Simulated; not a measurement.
# H4Si: the cost of one run

Method: PBE0-D4/def2-TZVP structures, single points in def2-TZVPP, no counterpoise correction; program: unnamed code, Gaussian basis.

Levels: SPW92, PBE-D4, BLYP-D4, r2SCAN-D4, B97M-V, PBE0-D4, B3LYP-D4, r2SCAN0-D4, BHLYP-D4, CAM-B3LYP-D4, wB97X-V, wB97M-V, B2PLYP, PBE-QIDH, RPA on PBE, Hartree-Fock, MP2, CCSD, CCSD(T).

Correlated methods freeze the cores. B3LYP uses VWN-RPA correlation. B2PLYP carries no dispersion term here.

113 further runs of the same task are left out: 113 set aside as unsound or not needed.

### 1 The system as given

The complex: 9 atoms, charge 0, spin multiplicity 1.

Atoms are counted from 1 here; the program's logs count them from 0.

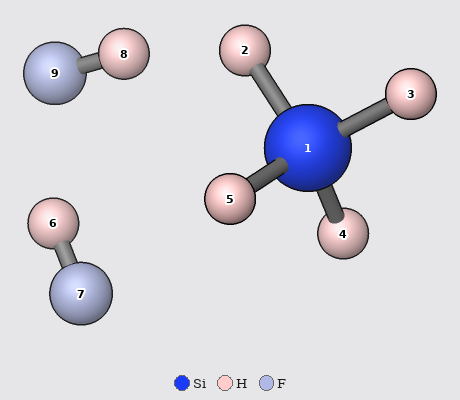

The starting geometry (silicon blue, hydrogen pink, fluorine light blue); atoms are numbered from 1 in the order of the file.

Geometry (Å):

| atom | x (Å) | y (Å) | z (Å) |
| --- | --- | --- | --- |
| Si1 | -1.1031 | -0.7694 | -0.3259 |
| H2 | -0.1235 | -0.9664 | 0.7938 |
| H3 | -2.0879 | -1.8702 | -0.1909 |
| H4 | -0.3750 | -0.8685 | -1.6089 |
| H5 | -1.7568 | 0.5454 | -0.1527 |
| H6 | 1.4626 | 1.5763 | -0.1178 |
| F7 | 0.9781 | 1.8365 | -0.8697 |
| H8 | 1.1602 | -0.0577 | 1.2018 |
| F9 | 1.8455 | 0.5741 | 1.2703 |

Its parts: SiH₄ holds atoms 1, 2, 3, 4, 5; HF holds atoms 6, 7; HF holds atoms 8, 9. Each part counts its atoms afresh in its own runs.

### 2 Relaxing SiH₄ alone

File relax-a/in.yaml:

```yaml
crystal:
  periodic: [false, false, false]
  atoms:
    - {symbol: Si, position_ang: [-1.103058, -0.769409, -0.325895]}
    - {symbol: H, position_ang: [-0.123543, -0.966391, 0.793795]}
    - {symbol: H, position_ang: [-2.087926, -1.870224, -0.190915]}
    - {symbol: H, position_ang: [-0.374970, -0.868458, -1.608870]}
    - {symbol: H, position_ang: [-1.756811, 0.545434, -0.152675]}
basis:
  gaussian: {orbitals: def2-TZVP}
hamiltonian: {xc: pbe0, dispersion: d4}
relax: {f_tol: 0.005, max_steps: 200}
```

Command:

```
dft run in.yaml --threads 2 --pin off --events-out ev --progress --plain --max-ram 4352MiB
```

**Question.** How long does this run take on 2 threads of Intel Xeon Platinum 8259CL at 2.50GHz, shared host?

About 2.1 s.
